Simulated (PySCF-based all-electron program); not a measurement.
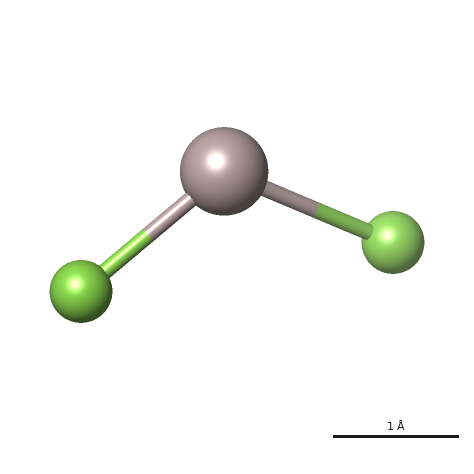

Figure drawn from computed geometries-based all-electron program.

The picture shows a molecular structure as a ball-and-stick model. Colours: aluminium light grey, fluorine green.

Charge 0, doublet. Geometry: a fixed input geometry, not necessarily a minimum.

Q: Give the formula.

A: AlF₂, 3 atoms: 1 aluminium and 2 fluorine.

Q: How many bonds of each kind are drawn?

A: 2 Al–F.

Q: Give a SMILES string for it.

A: [F][Al][F]
